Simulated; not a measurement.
# States layer by layer in Sr/Ta(110)

The density of states of Sr/Ta(110), projected onto the atoms of each layer (PBEsol, 6 × 6 k-points in the plane). Symbols along the top name the layers, the dashed line is the Fermi level. The brightest or darkest 1 % of values share one colour.

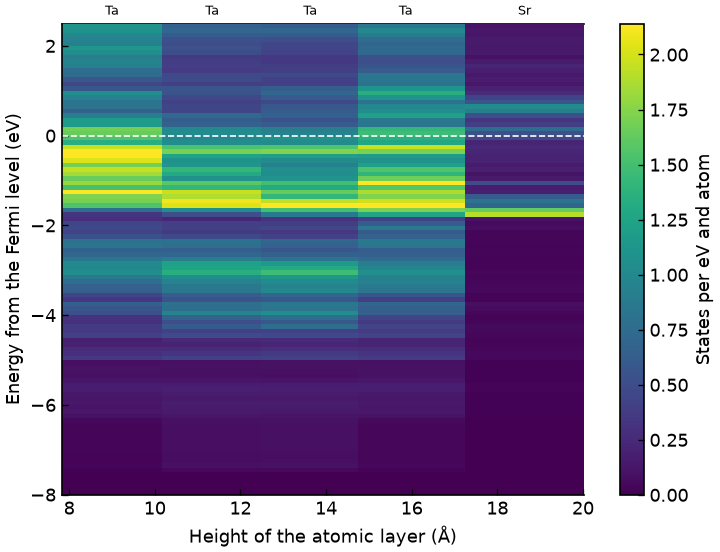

The filled Sr states in this window gather around −1.4 eV: 72 % of them lie within 0.75 eV of it. Within 1 eV of the Fermi level the Ta layer at 9.0 Å has the most states, 1.47 per eV and atom, and the Sr layer at 18.6 Å (one atom a cell, where full layers have four) the fewest, 0.39. There is one Sr atom to 31.0 Å² of surface. Sr sits on the upper face alone. The lower face is bare. Only some of the empty bands were computed, so the map stops below the last of them and may lack states near its top. Spin–orbit coupling is left out.

Run time: 11 min on 4 threads of Arm Neoverse V1, shared host (relaxation of atoms and DOS, PBEsol, SrTa16, 17 atoms, k-mesh 6×6×1, cutoff 420 eV).
